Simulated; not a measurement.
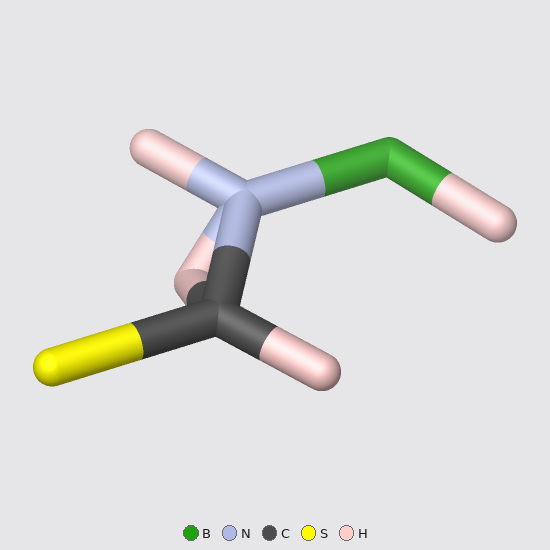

The picture shows the input geometry.

Input file:

```yaml
crystal:
  periodic: [false, false, false]
  atoms:
    - {symbol: B, position_ang: [-1.224333, 0.316891, 0.320298]}
    - {symbol: N, position_ang: [0.178313, 0.179029, 0.385179]}
    - {symbol: C, position_ang: [0.961654, -0.412253, -0.565552]}
    - {symbol: S, position_ang: [2.569208, -0.571295, -0.490931]}
    - {symbol: H, position_ang: [-1.788727, -0.112508, -0.638658]}
    - {symbol: H, position_ang: [0.686362, -0.512133, 0.453191]}
    - {symbol: H, position_ang: [0.706732, 0.525872, 1.176889]}
    - {symbol: H, position_ang: [0.380367, -0.780893, -1.411446]}
basis:
  gaussian: {orbitals: def2-SVP}
hamiltonian: {xc: pbe, dispersion: d4}
relax: {f_tol: 0.03, max_steps: 250}
```

Command:

```sh
dft run in.yaml --threads 2 --pin off --events-out ev --progress --plain --max-ram 4352MiB
```

Output (its end):

```
921 factors; their error is unknown
mean field -14087.82449208 eV, -517.7180010136 hartree, gradient 1.4e-5 eV, S^2 0.000000; 1 other end points of the search recorded, 0 dependent functions left out
the calculation of the forces begins
reference -14087.82452583 eV, -517.7180022537 hartree; 19, 19 occupied and 61, 61 virtual orbitals, 921 factors
Total energy: -14087.94984582 eV, -517.7226076787 hartree
Atom 0 at    -1.769997     0.842586     0.545914 Å, force    -0.005905     0.001289     0.002389 eV/Å
Atom 1 at    -0.519594     0.806892     0.545703 Å, force     0.022896    -0.001267    -0.003721 eV/Å
Atom 2 at     1.742496    -1.248903    -0.788733 Å, force     0.005606     0.001023     0.001684 eV/Å
Atom 3 at     2.652474    -0.116526    -0.063371 Å, force    -0.004767    -0.002848     0.000056 eV/Å
Atom 4 at    -2.959516     0.870187     0.542588 Å, force    -0.004044     0.000617     0.002035 eV/Å
Atom 5 at     0.633055    -1.215532    -0.748462 Å, force     0.000874    -0.000197    -0.003197 eV/Å
Atom 6 at     0.499810     0.788860     0.544964 Å, force    -0.013949     0.000429    -0.000751 eV/Å
Atom 7 at     2.190847    -2.094854    -1.349634 Å, force    -0.000712     0.000954     0.001504 eV/Å
Dipole moment:     0.020440    -0.299678    -0.193688 e Å
```

The run behind this (8 atoms in its input) took 66 s on 2 threads of Arm Neoverse V1. The host was shared, so the time is rough. The program was a development build.
